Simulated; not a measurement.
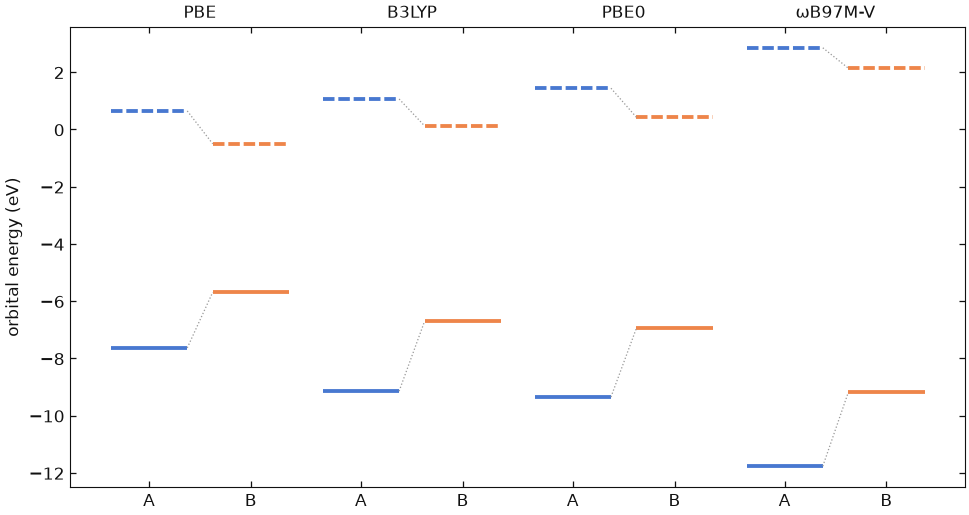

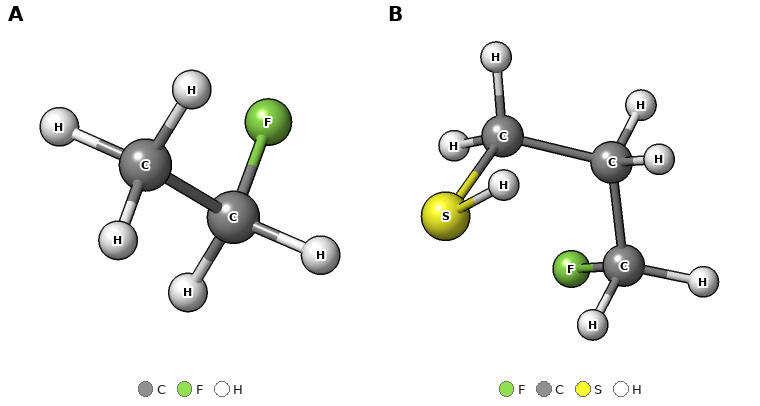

One change: A, C₂H₅F (SMILES CCF), becomes B, C₃H₇FS (SMILES FCCCS). H on C is replaced by CH₃S (bound through C). HOMO (solid) and LUMO (dashed) computed in def2-TZVPP at PBE0-D4/def2-TZVP geometries, both minima by their frequencies, gas phase. Empty levels above zero depend strongly on the basis.

Question: What does the change do to HOMO and LUMO?

Answer: PBE: the HOMO rises by 1.94 eV, the LUMO falls by 1.15 eV, and the separation goes from 8.28 to 5.19 eV. B3LYP: the HOMO rises by 2.44 eV, the LUMO falls by 0.94 eV, and the separation goes from 10.21 to 6.83 eV. PBE0: the HOMO rises by 2.40 eV, the LUMO falls by 1.01 eV, and the separation goes from 10.79 to 7.37 eV. ωB97M-V: the HOMO rises by 2.57 eV, the LUMO falls by 0.71 eV, and the separation goes from 14.62 to 11.33 eV.

Question: Do the functionals agree on the effect?

Answer: They agree on the direction for both levels; the HOMO shift lies between 1.94 and 2.57 eV and the LUMO shift between −1.15 and −0.71 eV, while the separations themselves differ by up to 6.3 eV between functionals.

Caveats: one conformer of each flexible molecule.
